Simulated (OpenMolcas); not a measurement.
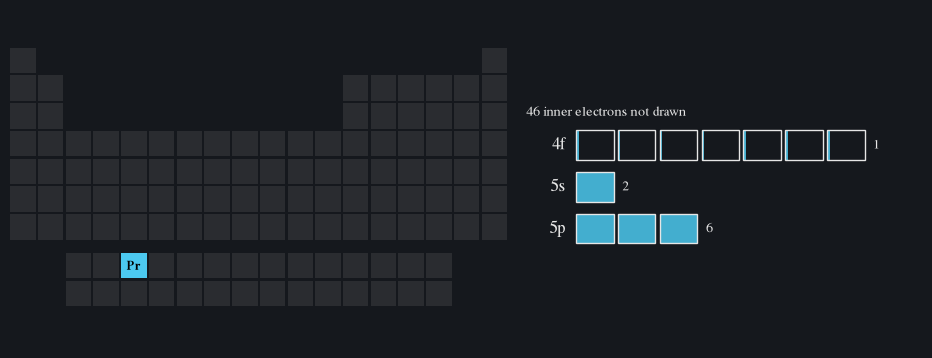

**Figure 1.** Left, the place of praseodymium in the periodic table; right, the outer shells of the leading configuration of the lowest level: a box for each of the 2l + 1 orbitals, shaded by the share of the shell that is filled, with the electron count at the right.

**Multiconfigurational calculation, with input and output: Pr⁴⁺ complex**

System: Pr⁴⁺ with 6 ligands (Cl; octahedron, 2.609 Å), embedded in Cs2ZrCl6 by model potentials and point charges, whose field is part of the energies.
Method: state-averaged SS-CASPT2, IPEA shift 0.25, imaginary shift 0.1 hartree, closed shells 5s 5p of the metal and the valence shells of the ligands correlated, active space 1 electron in the shell 4f, basis ANO-RCC-VDZP on the metal and ANO-RCC-VDZP on the ligands, DKH2 scalar Hamiltonian, spin-orbit coupling by RASSI with atomic mean-field integrals (OpenMolcas).

Input:
```
&GATEWAY
Basis set
Pr.ANO-RCC-VDZP.
Pr1 0.0 0.0 0.0 Angstrom
End of basis
Basis set
Cl.ANO-RCC-VDZP.
L1 2.609000 0.000000 0.000000 Angstrom
L2 0.000000 2.609000 0.000000 Angstrom
L3 0.000000 0.000000 2.609000 Angstrom
End of basis
Basis set
Cs.EMB-AIMP.Seijo.0s.0s.ECP.Cs2ZrCl6.
PseudoCharge
* 4 symmetry-unique lattice sites within 7.6 angstrom
End of basis
Basis set
Cl.EMB-AIMP.Seijo.0s.0s.ECP.Cs2ZrCl6.
PseudoCharge
* 12 symmetry-unique lattice sites within 7.6 angstrom
End of basis
Basis set
Zr.EMB-AIMP.Seijo.0s.0s.ECP.Cs2ZrCl6.
PseudoCharge
* 6 symmetry-unique lattice sites within 7.6 angstrom
End of basis
Symmetry
XYZ
AngMom=0.0 0.0 0.0
AMFI
RICD
XField
1385 Angstrom 0
* Evjen-weighted lattice charges
&SEWARD
&RASSCF
FileOrb=start.orb
Symmetry=2
Spin=2
nActEl=1 0 0
Inactive=42 39
Ras2=0 7
CIRoot=7 7 1
SDav=7
CIMx=300
Iter=150 100
PrWF=0.3
OrbListing=Nothing
MaxOrb=0
LevShft=1.0
>>> COPY $Project.JobIph JOB001
&RASSI
NrOfJobIphs=1 7
1 2 3 4 5 6 7
IphNames
JOB001
EJob
SpinOrbit
DIPRint=1.0
SOCoupling=1000.0
Subsets=2
Property=9
'ANGMOM' 1 'ANGMOM' 2 'ANGMOM' 3 'MLTPL  1' 1 'MLTPL  1' 2 'MLTPL  1' 3
'AMFI' 1 'AMFI' 2 'AMFI' 3
SOProperty=3
'ANGMOM' 1 'ANGMOM' 2 'ANGMOM' 3
>>> COPY JOB001 $Project.JobIph
&CASPT2
Multistate=7 1 2 3 4 5 6 7
NoMult
Frozen=29 24
IPEA=0.25
Imaginary=0.1
MaxIter=60
WThr=0.0 0.3 0.05
PrWF=0.5
NoMix
```

The file start.orb holds starting orbitals from an earlier step. A driver script formed the levels outside the program, from RASSI's spin-orbit matrix and the CASPT2 energies (for multi-state variants, the effective Hamiltonian), averaged over the components of each term or state. The log and the time are those of the CASPT2 step.

Hardware: 1 thread of Arm Neoverse V2, 24 GiB of memory available, shared host.

Run as:
```bash
OMP_NUM_THREADS=1 MOLCAS_MEM=2457 MOLCAS_PROJECT=a pymolcas a.inp > a.log  # once for each step of the input, in one work folder
```

The program's output (extracts):
```
--- CASPT2 ---
Orbital specifications:
      -----------------------

      Symmetry species                           1   2
                                                ag  au
      Frozen orbitals                           29  24
      Inactive orbitals                         13  15
      Active orbitals                            0   7
      Secondary orbitals                        48  40
      Deleted orbitals                           0   0
      Number of basis functions                 90  86
Type of calculation                        SS-CASPT2
      Fock operator                              state-specific
      IPEA shift                                 0.25
      Real shift                                 0.00
      Imaginary shift                            0.10
      The input orbitals will be transformed to quasi-canonical
Reference energy:      -11995.7019757272
      E2 (Non-variational):      -1.2104693178
      Shift correction:          -0.0022638075
      E2 (Variational):          -1.2127331253
      Total energy:          -11996.9147088525
      Residual norm:              0.0000005599
      Reference weight:           0.66707
      Contributions to the CASPT2 correlation energy
      Active & Virtual Only:          0.0000000000
      One Inactive Excited:          -0.0291157374
      Two Inactive Excited:          -1.1813535804
Reference energy:      -11995.6987719824
      E2 (Non-variational):      -1.2109822383
      Shift correction:          -0.0022799836
      E2 (Variational):          -1.2132622219
      Total energy:          -11996.9120342044
      Residual norm:              0.0000009319
      Reference weight:           0.66682
      Contributions to the CASPT2 correlation energy
      Active & Virtual Only:         -0.0000000000
      One Inactive Excited:          -0.0308027642
      Two Inactive Excited:          -1.1801794741
::    CASPT2 Root  1     Total energy: -11996.91470885
::    CASPT2 Root  2     Total energy: -11996.91203420
::    CASPT2 Root  3     Total energy: -11996.91213642
::    CASPT2 Root  4     Total energy: -11996.91201932
::    CASPT2 Root  5     Total energy: -11996.90303910
::    CASPT2 Root  6     Total energy: -11996.90356937
::    CASPT2 Root  7     Total energy: -11996.90356942
```

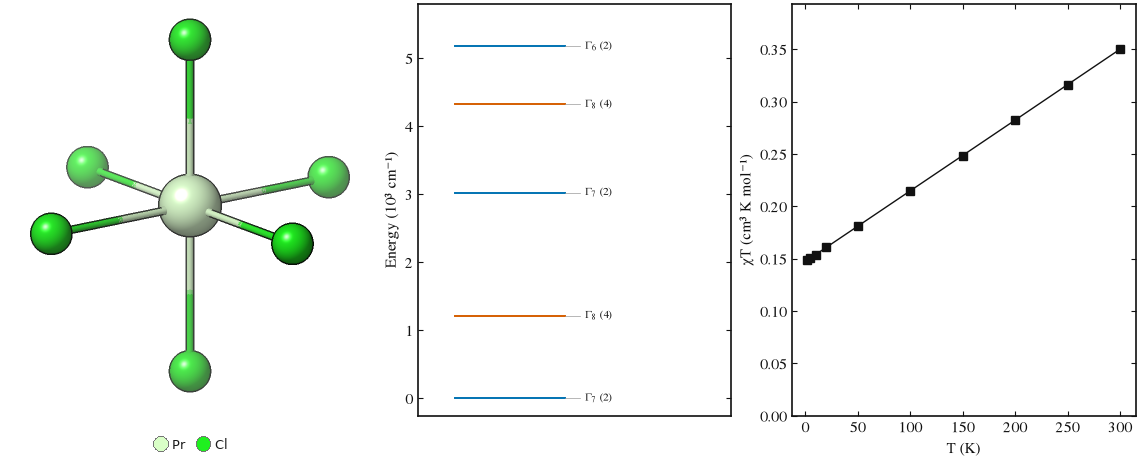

**Figure 2.** Pr⁴⁺ (4f) as a dopant in Cs₂ZrCl₆, a cluster with its 6 nearest Cl⁻ at 2.609 Å (octahedron) embedded in model potentials and point charges; the geometry was set, not optimised, and its levels and susceptibility. Labels give the representation in O, Td, D4 or D3 as the site allows (double group for half-integer spin) where it could be assigned and, in brackets, the degeneracy; spin-free states, where drawn, share the zero of the spin-orbit levels. Powder susceptibility by Van Vleck's formula. The ground level is Γ₇, a Kramers doublet, 100 % from states of spin multiplicity 2, effective J = 2.55, with |mJ| = 3/2 the largest share (83 %). Its principal g values are 1.25, 1.25 and 1.25, isotropic. The next level lies at 1,210 cm⁻¹ (Γ₈). The lowest J multiplet spreads over 1,210 cm⁻¹. χT is 0.149 cm³ K mol⁻¹ at 2 K and 0.350 at 300 K, an effective moment of 1.67 μB.

Summary:

```tsv
quantity	value
outcome	converged
energy of the lowest spin-free term	−11996.91471 hartree
energy of the lowest spin-orbit level	−11996.92126 hartree
CASPT2 correlation energy	−1.2127 hartree
largest spread among components of a term	116.4 cm⁻¹
lowest reference weight	0.667
wall time	30 s
peak memory	0.6 GiB
```

Remarks:

The components of ²T1, which symmetry makes degenerate, are split by 116 cm⁻¹ in CASPT2. This is an artefact; the levels of such states rest on averages and are uncertain by about as much. Caveats: covalent bonds, ligand orbitals missing from the active space; the geometry is set by hand, with no relaxation.
